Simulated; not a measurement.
# Au(111) / 5.0 Å / 1 layer Ag(111) / 4.5 Å / Au(111): current against voltage, part 2 of 2

Does scattering inside the middle film matter for Au(111) / 5.0 Å / 1 layer Ag(111) / 4.5 Å / Au(111)?

unnamed code; plane-wave DFT, PBE, PAW files; density and current solved under bias between two reservoirs (Landauer), atoms on ideal sites.

So far. Step 2 (With a voltage probe of 50 meV): The biased cycles converged, and the potential of a lead differs from one period to the next by at most 48 meV, within some hundredths of an eV as wanted.

## 3. Coherent transport alone

The probe is taken away, which leaves coherent transport: elastic scattering and the film's resonances stay, the loss of phase and energy in the film goes, and states bound in the film are filled by rule, by the side they lie on.

Input file input.yaml:

```yaml
crystal:
  lattice:
    - [2.8837582304, 0.0, 0.0]
    - [-1.4418791152, 2.4974078859, 0.0]
    - [0.0, 0.0, 70.5915747065]
  atoms:
    - { symbol: Au, position: [0.0, 0.0, 0.0991619755] }
    - { symbol: Au, position: [0.3333333333, 0.6666666667, 0.1325169296] }
    - { symbol: Au, position: [0.6666666667, 0.3333333333, 0.1658718837] }
    - { symbol: Au, position: [0.0, 0.0, 0.1992268378] }
    - { symbol: Au, position: [0.3333333333, 0.6666666667, 0.2325817919] }
    - { symbol: Au, position: [0.6666666667, 0.3333333333, 0.2659367461] }
    - { symbol: Au, position: [0.0, 0.0, 0.2992917002] }
    - { symbol: Au, position: [0.3333333333, 0.6666666667, 0.3326466543] }
    - { symbol: Au, position: [0.6666666667, 0.3333333333, 0.3660016084] }
    - { symbol: Au, position: [0.0, 0.0, 0.3993565625] }
    - { symbol: Au, position: [0.3333333333, 0.6666666667, 0.4327115166] }
    - { symbol: Ag, position: [0.6666666667, 0.3333333333, 0.5035414991] }
    - { symbol: Au, position: [0.0, 0.0, 0.5672884834] }
    - { symbol: Au, position: [0.3333333333, 0.6666666667, 0.6006434375] }
    - { symbol: Au, position: [0.6666666667, 0.3333333333, 0.6339983916] }
    - { symbol: Au, position: [0.0, 0.0, 0.6673533457] }
    - { symbol: Au, position: [0.3333333333, 0.6666666667, 0.7007082998] }
    - { symbol: Au, position: [0.6666666667, 0.3333333333, 0.7340632539] }
    - { symbol: Au, position: [0.0, 0.0, 0.7674182081] }
    - { symbol: Au, position: [0.3333333333, 0.6666666667, 0.8007731622] }
    - { symbol: Au, position: [0.6666666667, 0.3333333333, 0.8341281163] }
    - { symbol: Au, position: [0.0, 0.0, 0.8674830704] }
    - { symbol: Au, position: [0.3333333333, 0.6666666667, 0.9008380245] }
kpoints:
  mp_grid: { grid: [8, 8, 1] }
hamiltonian:
  xc: pbe
scf:
  occupations: { method: fermi_dirac, width: 0.1 }
  max_iter: 80
output:
  current_voltage:
    leads: [[4, 5], [16, 17]]
    bias: [0.5]
    kmesh: [14, 14]
    de: 0.036
    electrode_ends: [10, 12]
  write_potential: true
  write_density: true
  volumetric_format: npy
```

Launch:

```bash
$ dft run input.yaml --threads 4 --pin off --max-ram 15360MiB --backend cpu --events-out ev --progress --plain --runs-dir out
```

Numbers of over 12 decimals in the logs are rounded to 6 here.

Log:

```text
[...]
Crystal: 23 atoms, lattice volume = 508.395 Å³
Basis set: ecut = 420 eV, 9931 PW (Γ)
Bands: 263, of which v1, the nominal top of the filled ones, is band 219 counted from 1 (218 counted from 0)
Symmetry: 6 space group operations
[...]
k-points: 10 of 64 (time reversal used)
[...]
SCF iter   1: F=—  HF=-296873.421049 eV  |F-HF|=—  |Δ(HF+E_count)|=         —  Δρ=4.48e-3  dr2=1.98e1  ethr=1.77e-3  ⟨swp⟩=5.8  Hψ=9641  notcnv=0  defer=186
[...]
SCF iter   9: F=-296873.321548 eV  HF=-296873.321548 eV  |F-HF|=4.25e-9  |Δ(HF+E_count)|=   4.37e-9  Δρ=6.86e-7  dr2=7.10e-9  ethr=2.29e-11  ⟨swp⟩=3.5  Hψ=5547  notcnv=0
SCF 1 converged in 9 iterations: F = -296873.321548 eV  dr2 = 7.10e-9
[...]
bias +0 V, iteration  1: dr2 9.62e-2 eV, mean Fermi level 14.6195 eV
bias +0 V, iteration  2: dr2 3.25e-3 eV, mean Fermi level 14.6119 eV
bias +0 V, iteration  3: dr2 3.12e-4 eV, mean Fermi level 14.6171 eV
bias +0 V, iteration  4: dr2 1.60e-5 eV, mean Fermi level 14.6162 eV
bias +0 V, iteration  5: dr2 9.35e-7 eV, mean Fermi level 14.6166 eV
bias +0 V, iteration  6: dr2 9.56e-8 eV, mean Fermi level 14.6167 eV
bias +0.5 V, iteration  1: dr2 1.27e2 eV, mean Fermi level 14.6456 eV
bias +0.5 V, iteration  2: dr2 1.46e1 eV, mean Fermi level 14.6216 eV
bias +0.5 V, iteration  3: dr2 2.74e-1 eV, mean Fermi level 14.6240 eV
bias +0.5 V, iteration  4: dr2 1.33e-3 eV, mean Fermi level 14.6247 eV
bias +0.5 V, iteration  5: dr2 8.34e-5 eV, mean Fermi level 14.6242 eV
bias +0.5 V, iteration  6: dr2 2.10e-5 eV, mean Fermi level 14.6243 eV
bias +0.5 V, iteration  7: dr2 1.91e-6 eV, mean Fermi level 14.6243 eV
bias +0.5 V, iteration  8: dr2 2.17e-7 eV, mean Fermi level 14.6243 eV
bias +0.5 V, iteration  9: dr2 3.18e-8 eV, mean Fermi level 14.6243 eV
transmission: 94 of 912 steps passed
transmission: 185 of 912 steps passed
[...]
transmission: 1008 of 1008 steps passed
[...]
SCF converged after 9 iterations
Free energy (F): -296873.321548 eV
[...]
Internal energy: -296873.027176 eV  (E = F + TS)
E sigma→0 (E₀):  -296873.174362 eV
Entropy (-TS):   -0.294372 eV (-12.799 meV/atom)
Fermi energy:    14.606611 eV
[...]
--- Band table (eV; the first three rows and the last of 10) ---
  k-point 0: bands = [... 215 lower, 12.4005, 12.4013, 12.4013, 12.5477, 12.5477, 12.5484, 12.5484, 12.6246, ... 40 higher]
  k-point 1: bands = [... 215 lower, 12.4204, 12.4212, 12.4345, 12.5723, 12.5729, 12.6544, 12.6548, 12.8868, ... 40 higher]
  k-point 2: bands = [... 215 lower, 12.6201, 12.6207, 12.7160, 12.7163, 12.8298, 13.2350, 13.2592, 13.9619, ... 40 higher]
  k-point 9: bands = [... 215 lower, 16.9769, 16.9776, 17.0499, 17.0508, 17.3952, 17.3965, 17.4862, 17.4880, ... 40 higher]
--- Current–voltage curve ---
[...]
electrodes : end at 30.55 and 40.05 Å
  density    : 278 bands, filled at a thermal energy of 1.000e-1 eV; current at 300 K
[...]
At 0 V the conductance is 2.5724e-7 S, 3.5719e12 S/m².
```

Run time: 5.8 min. Hardware: 4 threads of Arm Neoverse V1, shared host; peak memory 3.4 GiB.

This step gave:

| Item | Value |
| --- | --- |
| conductance at 0 V | 3.57e12 S/m² |
| conductance at 0 V per cell | 0.003320 G₀ |
| current at 0.5 V | 1.54e-7 A |
| voltage drop at 0.5 V | 0.4939 V |
| I/V at the lowest positive bias, per cell | 0.003983 G₀ |

Cell area 7.202 Å². The current through one cell, I by bias:

| bias (V) | current through one cell, I (nA) |
| --- | --- |
| 0.000 | 0 |
| 0.500 | 154 |

Curves for up to five of the biases; the window between the two Fermi levels is ±V/2. The transmission per spin, zone mean by energy, zero at the mean Fermi level; read off at these points:

| energy (eV) | 0 V | 0.5 V |
| --- | --- | --- |
| -0.540 | - | 0.00397 |
| -0.468 | - | 0.00358 |
| -0.360 | - | 0.00608 |
| -0.288 | 0.00463 | 0.0199 |
| -0.216 | 0.0129 | 0.00477 |
| -0.180 | 0.0232 | 0.00359 |
| -0.108 | 0.00544 | 0.00289 |
| -0.036 | 0.00337 | 0.00279 |
| 0.000 | 0.00312 | 0.00284 |
| 0.036 | 0.00301 | 0.00293 |
| 0.108 | 0.00304 | 0.00327 |
| 0.216 | 0.00349 | 0.00451 |
| 0.288 | 0.00416 | 0.00738 |
| 0.360 | - | 0.0268 |
| 0.468 | - | 0.0236 |
| 0.540 | - | 0.0114 |

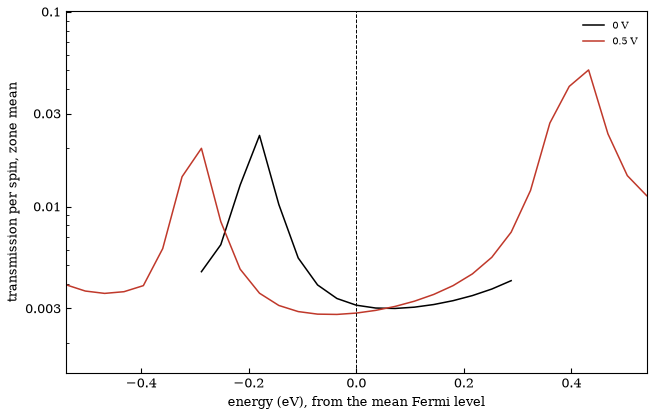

Transmission per spin, zone mean, plotted against energy.

Table of open channels of the leads at 0 V, zone mean by energy, zero at the Fermi level:

| energy (eV) | channels left | channels right |
| --- | --- | --- |
| -0.288 | 0.781 | 0.781 |
| -0.252 | 0.842 | 0.842 |
| -0.216 | 0.842 | 0.842 |
| -0.180 | 0.842 | 0.842 |
| -0.144 | 0.811 | 0.811 |
| -0.108 | 0.811 | 0.811 |
| -0.072 | 0.811 | 0.811 |
| -0.036 | 0.811 | 0.811 |
| 0.000 | 0.811 | 0.811 |
| 0.036 | 0.811 | 0.811 |
| 0.072 | 0.811 | 0.811 |
| 0.108 | 0.811 | 0.811 |
| 0.144 | 0.811 | 0.811 |
| 0.180 | 0.811 | 0.811 |
| 0.216 | 0.811 | 0.811 |
| 0.252 | 0.811 | 0.811 |
| 0.288 | 0.811 | 0.811 |

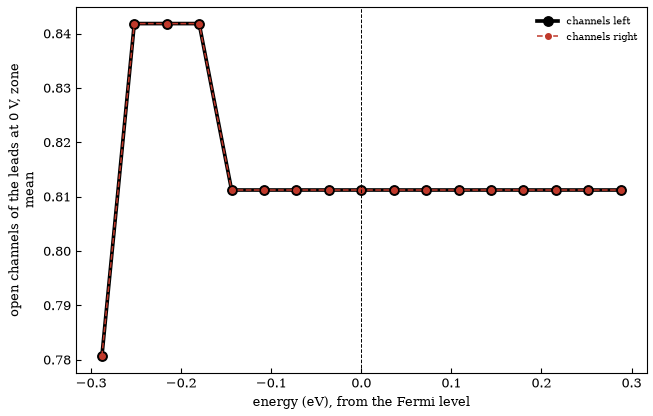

Open channels of the leads at 0 V, zone mean, plotted against energy.

Hartree potential energy less that at 0 V, planar mean, 0.5 V against z:

| z (Å) | Hartree potential energy less that at 0 V, planar mean, 0.5 V (eV) |
| --- | --- |
| 0 | 0.00394 |
| 5 | 0.228 |
| 10 | 0.257 |
| 15 | 0.256 |
| 20 | 0.254 |
| 25 | 0.255 |
| 30 | 0.250 |
| 35 | -0.117 |
| 40 | -0.238 |
| 45 | -0.240 |
| 50 | -0.239 |
| 55 | -0.240 |
| 60 | -0.241 |
| 65 | -0.233 |
| 70 | -0.0230 |

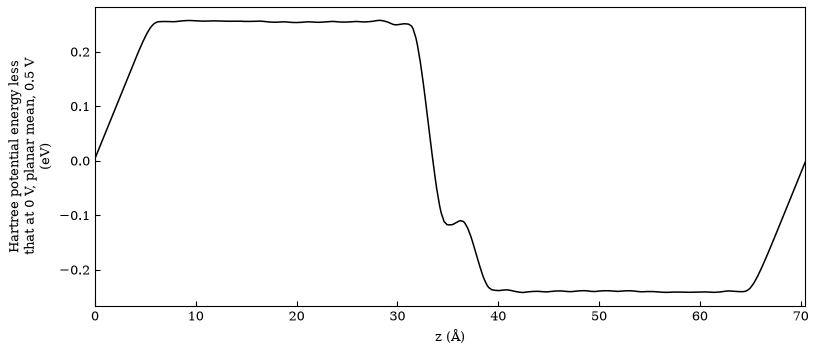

Hartree potential energy less that at 0 V, planar mean, 0.5 V against z.

The conductance at 0 V is 3.6e12 S/m², 32 % under the 5.3e12 S/m² of the last finished run.

## 4. Results

| Quantity | Value |
| --- | --- |
| conductance at 0 V, with the probe | 5.3e12 S/m² |
| current density at 0.5 V, with the probe | 3.14e12 A/m² |
| voltage drop at 0.5 V, with the probe | 0.494 V |

**Reading.** With the voltage probe the junction passes 3.1e12 A/m² at 0.5 V and has a conductance of 5.3e12 S/m² at 0 V. With 0.0049 G0 per surface cell the junction is in the tunnelling regime. 98.8 % of the bias falls between the cuts in the two leads at 0.5 V, the rest at the reservoirs. On every other k-point the current with the probe differs by up to 7.5 % (at 0.5 V), a sign, though no proof, that the mesh serves. On every other k-point the current without the probe differs by up to 11 % (at 0.5 V), so the mesh isn't converged. With the voltage probe the current at 0.5 V is 1.46 times that of coherent transport alone; a probe lets electrons enter the film and leave at another wavevector and energy, and it also changes the film's filling under bias. Spin-orbit coupling is left out, which matters for Au.

[Logs are printed without paths, hosts, clocks, repeated set-up lines and the standing remarks that a program may print on its own settings, such as how far it seeks lower states.]

[Hosts, paths, dates, database ids (printed as entryN), source tags and the programs' standing remarks are cut or masked in the printed files.]
